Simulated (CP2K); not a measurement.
**C3H9NSi (SMILES C=CC(N)[SiH3]) in CP2K**

Aim: the energy of C3H9NSi.

The results are computed with CP2K 2026.2.

2 further runs of the same task are left out: 1 that didn't finish, 1 set aside as unsound or not needed.

## Step 1: The structure to begin with

C3H9NSi has 14 atoms, charge 0, and is taken as a singlet. SMILES: `C=CC(N)[SiH3]`. The shape comes from a force field and isn't a relaxed structure. This is one conformer, not always the lowest.

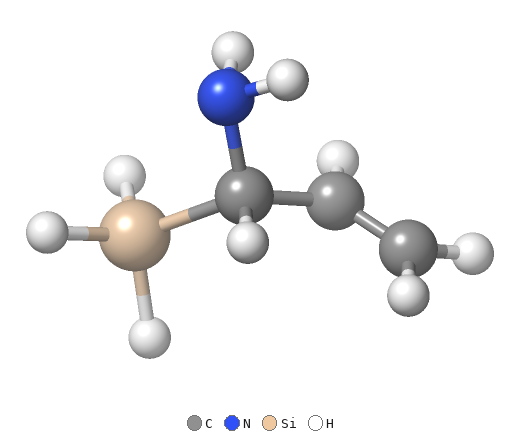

The structure, seen from a chosen angle (carbon grey, nitrogen blue, silicon light orange, hydrogen white).

## Step 2: The input as written

Contents of run.inp:

```
&GLOBAL
 PROJECT run
 RUN_TYPE ENERGY
 PRINT_LEVEL MEDIUM
&END GLOBAL

&FORCE_EVAL
 METHOD QUICKSTEP
 &DFT
  CHARGE 0
  MULTIPLICITY 1
  &QUICKSTEP
   METHOD XTB
   EPS_DEFAULT 1.0E-10
   &XTB
    GFN_TYPE 1
    CHECK_ATOMIC_CHARGES F
   &END XTB
  &END QS
  &POISSON
   PERIODIC NONE
   POISSON_SOLVER ANALYTIC
  &END POISSON
  &SCF
   SCF_GUESS ATOMIC
   EPS_SCF 1.0E-06
   MAX_SCF 100
   ADDED_MOS 2
   &DIAGONALIZATION
    ALGORITHM STANDARD
   &END DIAGONALIZATION
   &MIXING
    METHOD BROYDEN_MIXING
    ALPHA 0.3
    NBUFFER 8
   &END MIXING
   &SMEAR ON
    METHOD FERMI_DIRAC
    ELECTRONIC_TEMPERATURE [K] 300
   &END SMEAR
  &END SCF
  # extra output
  &PRINT
   &MOMENTS
    PERIODIC F
    REFERENCE COM
    MAX_MOMENT 1
   &END MOMENTS
   &MO ON
    ENERGIES T
    OCCUPATION_NUMBERS T
    NDIGITS 6
    &EACH
     QS_SCF 0
    &END EACH
    ADD_LAST NUMERIC
   &END MO
   &HIRSHFELD OFF
   &END HIRSHFELD
  &END PRINT
 &END DFT
 # atoms, cell and kinds
 &SUBSYS
  &CELL
   ABC [angstrom] 15.1 14.2 14.8
   PERIODIC NONE
  &END CELL
  &COORD
   C      6.090400     7.155900     9.049500
   C      6.708400     6.726800     7.975600
   C      8.157100     6.931900     7.737400
   N      8.925400     5.628300     7.788800
   Si     8.613000     7.835700     6.112300
   H      6.535100     7.784800     9.819400
   H      5.002800     7.025100     9.149500
   H      6.197000     6.181000     7.221100
   H      8.616900     7.555500     8.601900
   H      8.666700     5.187500     8.721100
   H      8.431100     4.997700     7.115700
   H     10.097200     8.059800     6.004700
   H      7.900200     9.202300     6.079800
   H      8.099200     7.064400     4.980600
  &END COORD
 &END SUBSYS
&END FORCE_EVAL
```

Started as:

```console
OMP_NUM_THREADS=1 cp2k.psmp -i run.inp > run.out 2>&1
```

The program printed:

```text
Possible matches for unknown subsection

 QUICKSTEP

   keyword UKS in section %__ROOT__%FORCE_EVAL%DFT score:  104
   keyword MULTIP in section %__ROOT__%FORCE_EVAL%DFT score:  104
   keyword ROKS in section %__ROOT__%FORCE_EVAL%DFT score:  103
   enum MULLIKEN in section %__ROOT__%FORCE_EVAL%DFT for keyword PLUS_U_METHOD score:  103
   keyword SUBCELLS in section %__ROOT__%FORCE_EVAL%DFT score:  103

 *******************************************************************************
 *   ___                                                                       *
 *  /   \                                                                      *
 * [ABORT]                                                                     *
 *  \___/               unknown subsection QUICKSTEP of section DFT            *
 *    |                                                                        *
 *  O/|                                                                        *
 * /| |                                                                        *
 * / \                                               input/input_parsing.F:192 *
 *******************************************************************************

 ===== Routine Calling Stack =====

            4 section_vals_parse
            3 section_vals_parse
            2 section_vals_parse
            1 read_input

Program received signal SIGABRT: Process abort signal.

Backtrace for this error:
#0  0x57d2bfa1f957 in ???
#1  0x57d2e02d4cac in __pthread_kill_implementation
#2  0x57d2e027bfb7 in raise
#3  0x57d2e0265d37 in abort
#4  0x57d2c00f2d83 in ???
#5  0x57d2c00f4297 in ???
#6  0x57d2c0263e77 in ???
#7  0x57d2c02638f7 in ???
#8  0x57d2c02638f7 in ???
#9  0x57d2bfb39807 in ???
#10  0x57d2c03a4e8b in ???
#11  0x57d2c03a9d0b in ???
#12  0x57d2bfac0db3 in ???
#13  0x57d2bfabef13 in ???
#14  0x57d2e0266573 in __libc_start_call_main
#15  0x57d2e0266657 in __libc_start_main_impl
#16  0x57d2bfabf06f in ???
#17  0xffffffffffffffff in ???
```

It took 0.48 s on 1 thread of Arm Neoverse N1, shared host; peak memory 0.13 GiB.

## Step 3: Reading the log

The program refused the input.

The telling line is `\___/               unknown subsection QUICKSTEP of section DFT`. What is wrong: unknown section.
